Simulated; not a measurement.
# Phonons of TaTi2 in the C11b ordering, part 2 of 3

Question: is the lattice of TaTi2 in the C11b ordering stable, and if so, what are its coupling constant and resistivity?

DFT PBE, scalar-relativistic, plane waves, PAW.

So far. Step 2 (Relaxing cell and atoms): The largest force is now 6.5e-4 eV/Å and the largest stress component 7.7e-4 GPa. Step 3 (Relaxing tightly for phonons): The largest force is now 4.2e-5 eV/Å and the largest stress component 0.0039 GPa, small enough for phonons. The relaxed cell has a = 3.370, c = 9.280 Å (conventional setting).

The structure was built from a prototype and need not be the compound's stable phase.

**4. Lattice stability: q 2×2×2, k 6×6×6**

Before any scattering is computed, the phonons show whether the structure is a minimum.

input.yaml reads:

```yaml
crystal:
  lattice:
    - [3.3699088848, 0.0, 0.0]
    - [0.0, 3.3699088848, 0.0]
    - [1.6849544424, 1.6849544424, 4.6397832713]
  atoms:
    - { symbol: Ta, position: [0.0, 0.0, 0.0] }
    - { symbol: Ti, position: [0.6612330121, 0.6612330121, 0.6775339758] }
    - { symbol: Ti, position: [0.3387669879, 0.3387669879, 0.3224660242] }
kpoints:
  mp_grid: { grid: [6, 6, 6] }
hamiltonian:
  xc: pbe
scf:
  occupations: { method: methfessel_paxton, width: 0.2 }
output:
  eigenvalues: true
phonons:
  method: dfpt
  qmesh: [2, 2, 2]
  temperatures: { t_max: 1000, t_step: 50 }
  qpath:
    path:
      - [[0.0, 0.0, 0.0], [0.5, 0.5, 0.5], [0.5, 0.5, 0.75], [0.5, 0.0, 0.5], [0.0, 0.0, 0.0], [0.0, 0.0, 0.5], [0.4340597, 0.0, 0.71702985]]
      - [[0.5659403, 0.0, 0.28297015], [0.0, 0.0, 0.0]]
      - [[0.5, 0.5, 0.5], [0.5659403, 0.4340597, 0.5]]
      - [[0.4340597, 0.4340597, 0.9340597], [0.0, 0.0, 0.5]]
    npoints: 10
```

Launch:

```console
> dft run input.yaml --threads 4 --pin off --max-ram 8192MiB --backend cpu --events-out ev --progress --plain --runs-dir out
```

Numbers of over 12 decimals in the logs are rounded to 6 here.

Output:

```text
[...]
Crystal: 3 atoms, lattice volume = 52.691 Å³
Basis set: ecut = 420 eV, 1043 PW (Γ), exchange–correlation on 72×72×72 points (8 copies of the dense FFT grid, shifted against one another)
Bands: 23, of which v1, the nominal top of the filled ones, is band 19 counted from 1 (18 counted from 0)
Symmetry: 16 space group operations
k-points: 30 of 216
[...]
SCF iter   1: F=—  HF=-14931.291360 eV  |F-HF|=—  |Δ(HF+E_count)|=         —  Δρ=5.04e-3  dr2=1.71e-2  ethr=1.77e-3  ⟨swp⟩=4.0  Hψ=2495  notcnv=0
[...]
SCF iter   9: F=-14931.289982 eV  HF=-14931.289982 eV  |F-HF|=5.46e-12  |Δ(HF+E_count)|=  5.46e-12  S|Δr|=    0.00e0  Δρ=3.81e-8  dr2=4.45e-13  ethr=1.00e-12  ⟨swp⟩=5.0  Hψ=2617  notcnv=0
SCF 1 converged in 9 iterations: F = -14931.289982 eV  dr2 = 4.45e-13
[...]
phonons: the bands overlap, so this run is a metal and interpolates without the dipole-dipole term. If the crystal is really an insulator or semiconductor, its LO-TO splitting is missing
NSCF: frozen V_eff on 30 k-points
[...]
DFPT response loops at q = (0, 0, 0) (fractional): preconditioner auto → Kerker (q_TF=auto, 2.572 Å⁻¹) (partly filled bands, converged f_vac=0.000); β = 1.00, the filter's whole step (`scf.mixing.beta` (0.50) is not read by the response loops under this deck's `scf.mixing.preconditioner`; to damp them name `kerker` or `kerker_dos`, under which they read `scf.mixing.beta`, and type it under 1.00, their step now; both keys bind the ground state too); Broyden in place of MSR1
[...]
SCF converged after 9 iterations
Stability not checked: this state was not tested for a lower state beside it, because cold or Methfessel-Paxton smearing, or corrected tetrahedra, fill the levels in a way that the test cannot read (fill_not_monotonic; see scf.lower_state_search)
Free energy (F): -14931.289982 eV
[...]
Internal energy: -14931.273243 eV  (E = F + TS)
E sigma→0 (E₀):  -14931.285797 eV
Entropy (-TS):   -0.016739 eV (-5.580 meV/atom)
Fermi energy:    15.082834 eV
[...]
--- Band table (eV; the first three rows and the last of 30) ---
  k-point 0: bands = [... 15 lower, 13.7312, 14.0849, 15.4555, 16.2787, 16.2787, 16.7288, 16.7288, 16.9584]
  k-point 1: bands = [... 15 lower, 13.3507, 14.6042, 15.5614, 16.1720, 16.1720, 16.2070, 16.2070, 17.5886]
  k-point 2: bands = [... 15 lower, 12.7178, 15.5655, 15.8669, 15.8699, 15.8699, 15.9875, 15.9875, 16.9974]
  k-point 29: bands = [... 15 lower, 13.9743, 14.4934, 14.6013, 14.8585, 15.1553, 15.6618, 17.4485, 17.8222]
--- Phonons (Γ-DFPT): 4 representative perturbations + reference (Σ response iterations 12) ---
  ASR residual: 2.576e-5 → 0.000e0 eV/Å²; symmetrization residual: 4.041e-6 eV/Å²
  ASR residual per site (eV/Å²): 1.58e-6 2.58e-5 2.58e-5
  Γ frequencies (cm⁻¹): 0.00 0.00 0.00 115.46 179.19 179.19 189.23 204.06 204.06
--- Phonons (arbitrary-q DFPT): 4 irreducible q on the 2×2×2 mesh ---
  q = [0.0000, 0.0000, 0.0000] (star 1, of the zone-centre solve; hermiticity 1.09e-6, symmetrization 5.63e-13): -0.00 -0.00 0.00 115.46 179.19 179.19 189.23 204.06 204.06
  q = [0.0000, 0.0000, -0.5000] (star 1, 4 solved perturbations in 152 linear systems a pass and spin channel, the states on 46 of 216 k-point pairs; hermiticity 2.01e-4, symmetrization 1.18e-4): 45.96 45.96 73.54 107.13 107.13 130.64 200.73 205.84 205.84
  q = [0.0000, -0.5000, 0.0000] (star 4, 6 solved perturbations on 68 of 216 k-point pairs; hermiticity 8.63e-5, symmetrization 3.31e-5): -75.09 85.19 90.23 104.85 144.51 148.29 169.92 171.14 198.52
[...]
sum rule: each row above includes the acoustic sum rule's correction from the zone centre's row sums; it moved no ω² by more than (0.38 cm⁻¹)²
  mesh force constants: q→R imaginary residual 2.86e-17; ASR residual 2.576e-5 → 0.000e0 eV/Å²; symmetrization residual 4.441e-15 eV/Å²
  interpolated dispersion: 94 rows × 9 modes
  density of states and harmonic sums: on the 20×20×14 q-mesh, interpolated from the force constants of a 2×2×2 supercell (no non-analytic term)
  largest difference from the sums on the solved wave vectors: F 1.03e-1 eV, S 1.53e-4 and C_V 4.99e-5 eV/K
  zero-point energy: 0.064896 eV/cell   skipped modes (ω ≤ 0): 1063, of them read as no rigid motion or as one in doubt: 1060 (7.961e-1 modes/cell left out, lowest -80.56 cm⁻¹)   left out of the sums: 8.85e-2 of the cell's modes: C_V's classical limit lies that fraction below 3 k_B per atom; for a crystal, a wire or a layer, F and S can be off by more, and a phonons.interpolated_qmesh denser along its periods is the remedy for the sampling
```

Run time: 37 s. Hardware: 4 threads of Intel Xeon Platinum 8259CL at 2.50GHz (Skylake/Cascade Lake), shared host; peak memory 0.73 GiB; 2.2 min of CPU time.

In the SCF lines HF is the Harris–Foulkes energy and dr2 the Hartree energy of the density residual, in eV; the loop may stop once dr2 is under the threshold and the program's other checks hold. Hψ counts applications of the Hamiltonian.

This step gave:

* share of imaginary modes in the plain interpolation between solved wavevectors: 0.0877
* highest frequency, solved or plainly interpolated: 209.3 cm⁻¹

Solved on the 2×2×2 mesh alone; all other wavevectors are interpolated. Phonon branches along the path, in cm⁻¹:

```tsv
point	branch 1	branch 2	branch 3	branch 4	branch 5	branch 6	branch 7	branch 8	branch 9
Γ	0	0	0	116	179	179	189	204	204
X	-31	-29	10	41	88	122	131	160	173
P	-26	-3	-3	63	63	128	128	156	176
N	-75	85	90	105	144	148	170	171	198
Γ	0	0	0	116	179	179	189	204	204
M	46	46	74	107	107	131	201	206	206
S	-80	50	103	131	132	152	171	175	189
jump to S0	-80	50	103	131	132	152	171	175	189
Γ	0	0	0	116	179	179	189	204	204
jump to X	-31	-29	10	41	88	122	131	160	173
R	-40	27	44	46	98	120	136	160	170
jump to G	-40	27	44	46	98	120	136	160	170
M	46	46	74	107	107	131	201	206	206
```

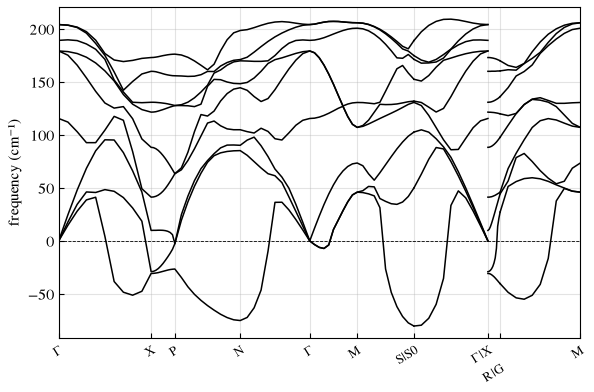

Phonon branches along the path.

Lowest modes at the softest wavevector of the mesh. The modes at q = (0.500, 0.000, 0.000) (shares of kinetic energy by element, %) (negative means imaginary):

```tsv
mode	frequency (cm⁻¹)	Ta %	Ti %
1	-75.1	66	34
2	85.2	91	9
3	90.2	0	100
4	104.9	100	0
5	144.5	34	66
6	148.3	9	91
```

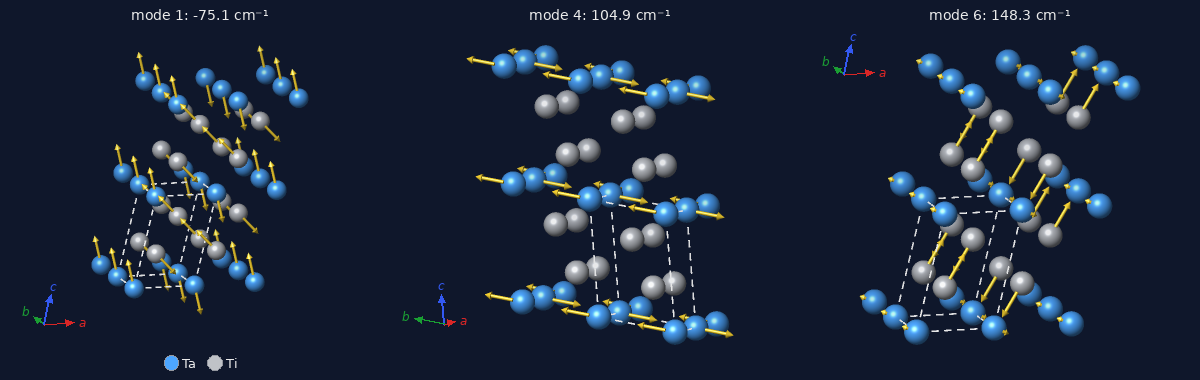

Displacement patterns of modes 1, 4 and 6 at q = (0.500, 0.000, 0.000); arrows are exaggerated. 2×2×2 cells are drawn. The axes are those of the cell as run, not the conventional ones. Some periodic images of atoms are drawn too.

Among the solved wavevectors the lowest mode, translations apart, is -75.1 cm⁻¹, imaginary.

**5. Lattice stability: q 2×2×2, k 8×8×8**

An imaginary mode on so few k-points may come from the sampling, so the phonons are repeated with another k mesh.

input.yaml: that of step 4 with these lines changed.

```diff
@@ -10,3 +10,3 @@
 kpoints:
-  mp_grid: { grid: [6, 6, 6] }
+  mp_grid: { grid: [8, 8, 8] }
 hamiltonian:
```

The mesh is denser.

Output:

```text
[...]
Crystal: 3 atoms, lattice volume = 52.691 Å³
Basis set: ecut = 420 eV, 1043 PW (Γ), exchange–correlation on 72×72×72 points (8 copies of the dense FFT grid, shifted against one another)
Bands: 23, of which v1, the nominal top of the filled ones, is band 19 counted from 1 (18 counted from 0)
Symmetry: 16 space group operations
k-points: 59 of 512
[...]
SCF iter   1: F=—  HF=-14931.307798 eV  |F-HF|=—  |Δ(HF+E_count)|=         —  Δρ=4.65e-3  dr2=1.45e-2  ethr=1.77e-3  ⟨swp⟩=4.0  Hψ=4856  notcnv=0
[...]
SCF iter   8: F=-14931.306906 eV  HF=-14931.306906 eV  |F-HF|=3.64e-12  |Δ(HF+E_count)|=  2.18e-11  S|Δr|=    0.00e0  Δρ=1.38e-7  dr2=5.99e-12  ethr=1.00e-12  ⟨swp⟩=5.3  Hψ=5862  notcnv=0
SCF 1 converged in 8 iterations: F = -14931.306906 eV  dr2 = 5.99e-12
[...]
SCF converged after 8 iterations
[...]
Free energy (F): -14931.306906 eV
[...]
Internal energy: -14931.300810 eV  (E = F + TS)
E sigma→0 (E₀):  -14931.305382 eV
Entropy (-TS):   -0.006096 eV (-2.032 meV/atom)
Fermi energy:    15.069207 eV
[...]
--- Band table (eV; the first three rows and the last of 59) ---
  k-point 0: bands = [... 15 lower, 13.7288, 14.0840, 15.4527, 16.2741, 16.2741, 16.7233, 16.7233, 16.9567]
  k-point 1: bands = [... 15 lower, 13.5035, 14.4041, 15.5124, 16.2181, 16.2181, 16.3189, 16.3189, 17.5119]
  k-point 2: bands = [... 15 lower, 13.0023, 15.0624, 15.6882, 15.9864, 15.9864, 16.0900, 16.0900, 17.3060]
  k-point 58: bands = [... 15 lower, 13.9288, 14.5639, 14.7377, 14.7377, 15.4032, 15.4032, 17.4907, 17.7361]
[...]
ASR residual: 6.023e-5 → 0.000e0 eV/Å²; symmetrization residual: 5.103e-6 eV/Å²
  ASR residual per site (eV/Å²): 4.44e-5 6.02e-5 6.02e-5
  Γ frequencies (cm⁻¹): 0.00 0.00 0.00 143.76 180.10 180.10 209.86 209.86 218.23
--- Phonons (arbitrary-q DFPT): 4 irreducible q on the 2×2×2 mesh ---
[...]
interpolated dispersion: 94 rows × 9 modes
[...]
```

The job ended after 68 s (4 threads; peak memory 0.95 GiB).

This step gave:

```
share of imaginary modes in the plain interpolation between solved wavevectors : 0.0722
highest frequency, solved or plainly interpolated                              : 218.2 cm⁻¹
```

Solved on the 2×2×2 mesh alone; all other wavevectors are interpolated. The phonon branches at the labelled points (cm⁻¹):

```tsv
point	branch 1	branch 2	branch 3	branch 4	branch 5	branch 6	branch 7	branch 8	branch 9
Γ	0	0	0	144	180	180	210	210	218
X	-24	-22	-18	46	135	150	152	166	184
P	-30	-30	-18	99	99	154	154	161	187
N	-58	89	107	110	152	165	174	179	206
Γ	0	0	0	144	180	180	210	210	218
M	58	58	81	123	123	146	201	201	213
S	-66	60	108	141	143	164	178	180	198
jump to S0	-66	60	108	141	143	164	178	180	198
Γ	0	0	0	144	180	180	210	210	218
jump to X	-24	-22	-18	46	135	150	152	166	184
R	-29	35	37	49	133	152	156	168	181
jump to G	-29	35	37	49	133	152	156	168	181
M	58	58	81	123	123	146	201	201	213
```

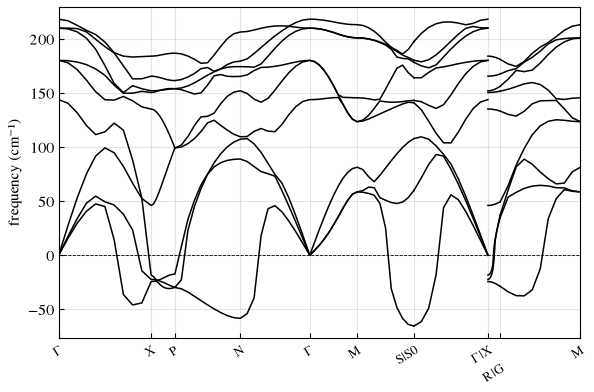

Phonon branches along the path.

Lowest modes at the softest wavevector of the mesh. The modes at q = (0.000, 0.500, 0.500) (shares of kinetic energy by element, %) (negative means imaginary):

```tsv
mode	frequency (cm⁻¹)	Ta %	Ti %
1	-58.4	68	32
2	88.9	92	8
3	107.2	0	100
4	109.5	100	0
5	152.0	38	62
6	165.3	3	97
```

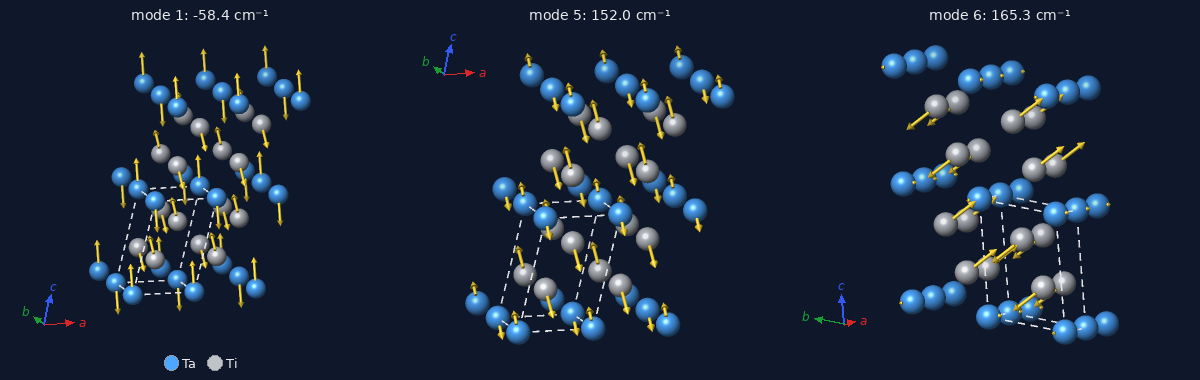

Displacement patterns of modes 1, 5 and 6 at q = (0.000, 0.500, 0.500); arrows are exaggerated. 2×2×2 cells are drawn. The axes are those of the cell as run, not the conventional ones. Some periodic images of atoms are drawn too.

The modes has structure finer than the step of the table below, so its rows give means over 20 cm⁻¹, whole bins alone (the curve runs from -75.1 to 235 cm⁻¹). Peaks (cm⁻¹: height): Ta -38.1: 0.0169, 59.4: 0.0310, 88.6: 0.0295, 141.2: 0.0144; Ti 143.2: 0.0540, 180.2: 0.0815.

Phonopy on the run's constants, 17x17x13 mesh, Gaussian sigma 2.2 cm⁻¹. The modes by wavenumber; means over each step; values in 1/cm⁻¹/cell:

```tsv
wavenumber (cm⁻¹)	Ta	Ti
-60	0.00610	0.00274
-40	0.0132	0.00417
-20	0.00373	0.00125
0	0.00189	7.2e-4
20	0.00606	0.00264
40	0.0146	0.00607
60	0.0264	0.00992
80	0.0250	0.00780
100	0.0193	0.00719
120	0.00694	0.0293
140	0.0105	0.0429
160	0.00778	0.0574
180	0.00514	0.0722
200	0.00320	0.0484
220	2.1e-4	0.00713
```

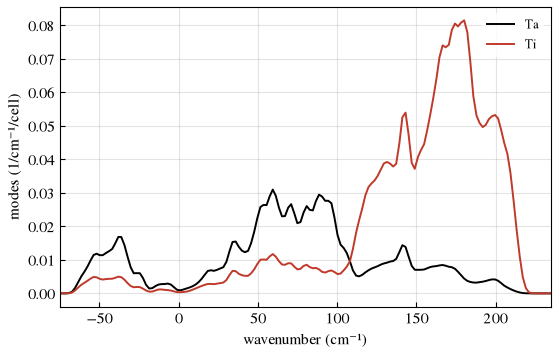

Modes against wavenumber.

No LO-TO term; unit eigenvectors of the mass-weighted matrix. Modes at Γ, with each element's share of the kinetic energy:

```tsv
mode	frequency (cm⁻¹)	symmetry	Ta %	Ti %
1	0.0	unnamed	65	35
2	0.0	unnamed	65	35
3	0.0	unnamed	65	35
4	143.8	A2u	35	65
5	180.1	Eu	35	65
6	180.1	Eu	35	65
7	209.9	Eg	0	100
8	209.9	Eg	0	100
9	218.2	A1g	0	100
```

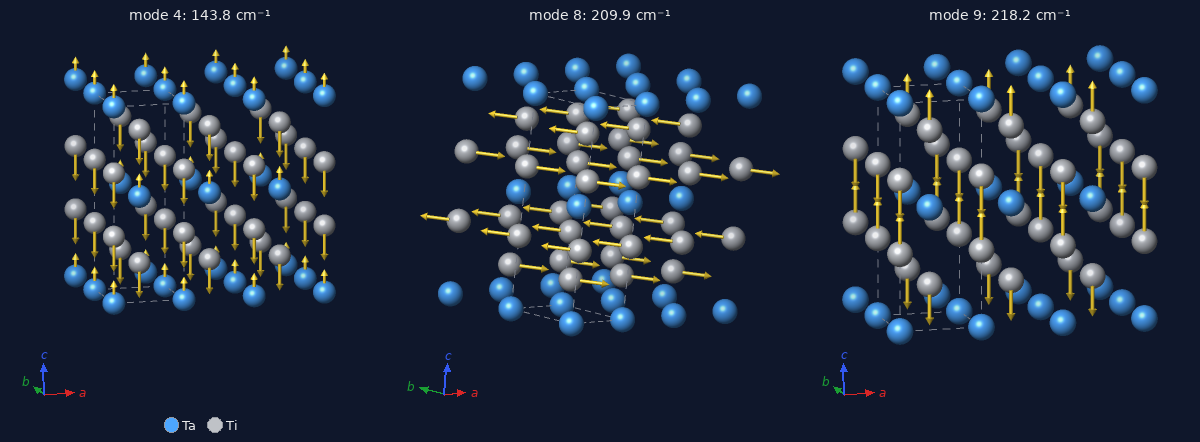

Displacement patterns of modes 4, 8 and 9 at Γ; arrows are exaggerated. 3×2×1 conventional cells are drawn. Some periodic images of atoms are drawn too.

Among the solved wavevectors the lowest mode, translations apart, is -58.4 cm⁻¹, imaginary.

(Part 2 of 3 ends here.)

[Logs are printed without paths, hosts, clocks, repeated set-up lines and the standing remarks that a program may print on its own settings, such as how far it seeks lower states.]

[Hosts, paths, dates, database ids (printed as entryN), source tags and the programs' standing remarks are cut or masked in the printed files.]
